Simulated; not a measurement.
```sh
dft run in.yaml --threads 2 --pin off --events-out ev --progress --plain --max-ram 4352MiB
```

```yaml
crystal:
  periodic: [false, false, false]
  atoms:
    - {symbol: B, position_ang: [0.796079, -0.167517, -0.738089]}
    - {symbol: Si, position_ang: [-1.651604, -0.280431, 0.971342]}
    - {symbol: N, position_ang: [-0.279279, -0.139406, 0.082200]}
    - {symbol: H, position_ang: [1.815114, -0.783420, -0.451345]}
    - {symbol: H, position_ang: [0.811603, 0.427532, -1.808454]}
    - {symbol: H, position_ang: [-1.491912, 0.943241, 1.944345]}
basis:
  gaussian: {orbitals: "def2-TZVPPD.json"}
total_charge: -1
hamiltonian: {xc: pbe, dispersion: d4}
```

Work out the structure from the coordinates.

The species is BH₃NSi⁻. The point group is Cs. Coordination: 1 B trigonal planar; 1 Si bent; 1 N linear.

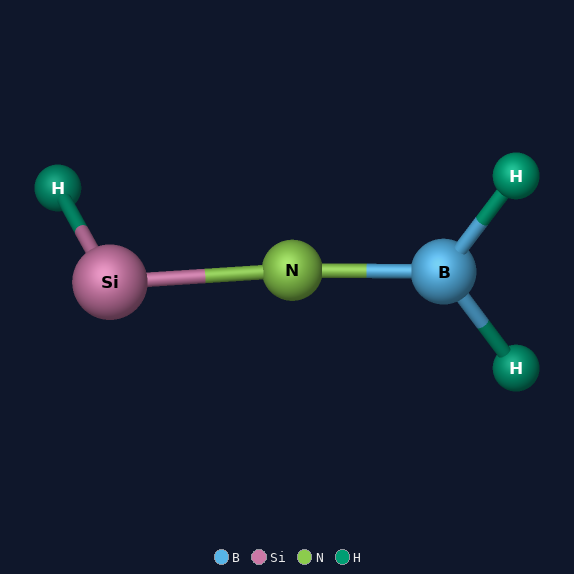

Timing: the PBE-D4/def2-TZVPPD run behind this (6 atoms in its input) took 1.6 s of wall time on 2 threads of Arm Neoverse V2. The host was shared, and the program was a development build.
